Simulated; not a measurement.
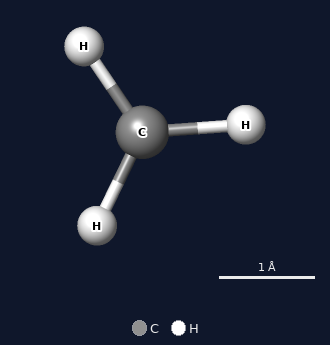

Figure 1. The structure as given in the input (ball-and-stick view, seen on its broad side).

## Single-point calculation of CH3

- system: CH3, multiplicity 2
- method: SVWN5/def2-SVP, UKS

The geometry was optimised with wB97X-V/def2-SVP.

Input file:
```yaml
crystal:
  periodic: [false, false, false]
  atoms:
    - {symbol: C, position_ang: [1.598118, -0.011075, 1.610052]}
    - {symbol: H, position_ang: [2.183310, 0.734860, 1.067622]}
    - {symbol: H, position_ang: [1.789585, -1.074957, 1.453227]}
    - {symbol: H, position_ang: [0.822607, 0.306861, 2.310470]}
basis:
  gaussian:
    orbitals: def2-SVP
magnetization:
  spin_polarized: true
  initial_magnetization: 1
hamiltonian:
  xc: {name: SVWN5}
```

Hardware: 8 threads of AMD EPYC (Zen 5), 32 GiB of memory available, shared host.

Launched with:
```bash
dft run run.yaml --threads 8 --pin off --max-ram 17400MiB --events-out events.jsonl --progress --plain --runs-dir runs
```

The program's output:
```
Functional definition: SVWN5
  name "SVWN5"
  exchange = slater_x
  correlation = vwn5_c
332 factors; their error is unknown
mean field evaluation 1: about -1068.4628 eV, gradient 2.5e1 eV
mean field evaluation 2: about -1066.2059 eV, gradient 3.2e1 eV
mean field evaluation 4: about -1071.9834 eV, gradient 5.0e-2 eV
mean field evaluation 8: about -1071.9733 eV, gradient 2.5e-3 eV
mean field -1071.97328803 eV, -39.3942917255 hartree, gradient 4.4e-6 eV, S^2 0.752539; 0 other end points of the search recorded, 0 dependent functions left out
reference -1071.97330781 eV, -39.3942924523 hartree; 5, 4 occupied and 24, 25 virtual orbitals, 332 factors
Total energy: -1071.97330781 eV, -39.3942924523 hartree
```

Results in brief:

| quantity | value |
| --- | --- |
| outcome | converged |
| total energy | −39.394292 hartree |
| basis functions | 29 |
| ⟨S²⟩ | 0.753 |
| SCF solution under orbital rotations | stable |
| peak memory | 0.084 GiB |

Timing: the run behind this (4 atoms in its input) took 0.06 s on 8 threads of AMD EPYC 9R45 (Zen 5). The machine was shared, and the program was a development build.
